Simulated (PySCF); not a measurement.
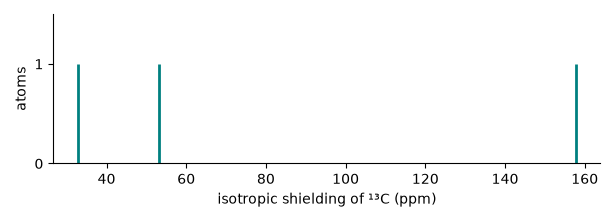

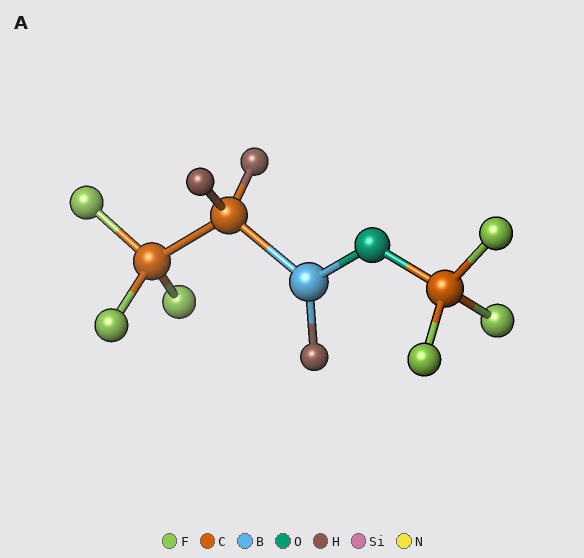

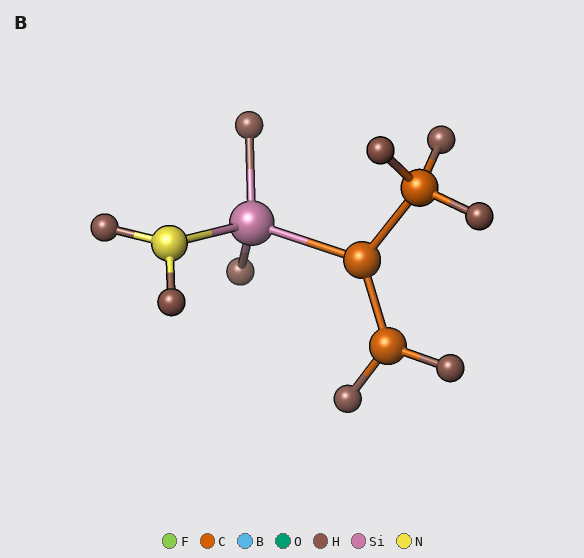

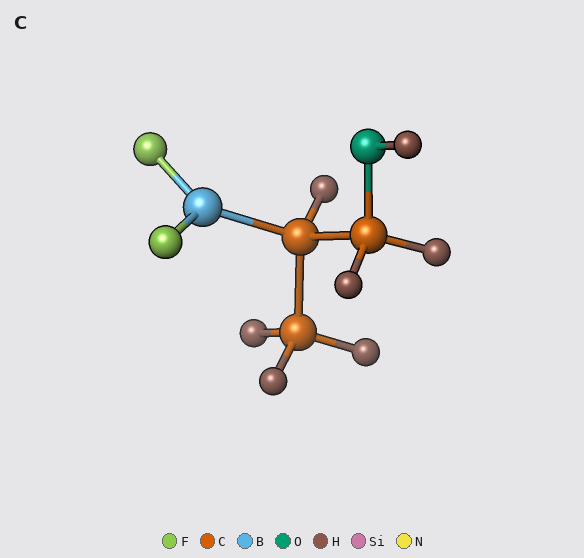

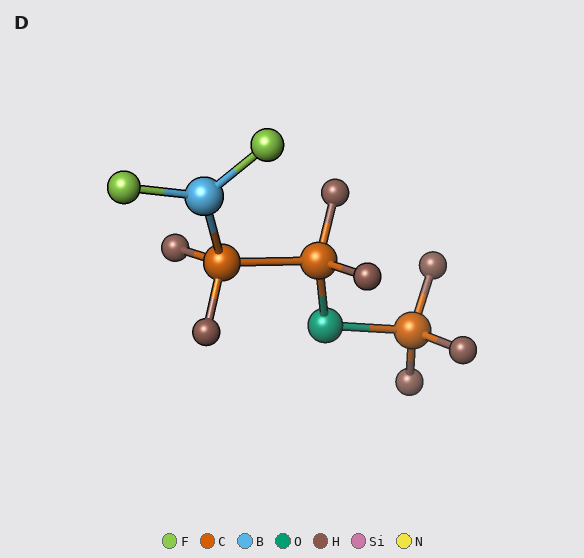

The sticks are computed shieldings of one of the molecules, for one fixed geometry (GFN2-xTB) with near-equal lines merged to their mean. Low shielding means a high chemical shift. Method: GIAO PBE0/pcSseg-1 NMR shielding, non-relativistic, gas phase (PySCF 2.14.0).

Which molecule gives this pattern?

B, `C=C(C)[SiH2]N`. Its 3 C atoms give lines at 32.9, 53.1, 157.7 ppm.

The geometry is semi-empirical. Around B, Si such bond lengths and angles can be off by a tenth of an ångström or more and by several degrees, and values that hang on the shape move with them.

Cost: 4 timed runs behind this (PBE0/pcSseg-1 NMR shielding; inputs of 14 atoms) took 14 to 37 s of wall time each, on one thread of Arm Neoverse V1 or Arm Neoverse V2. The hosts were shared with other jobs, which can slow a run.
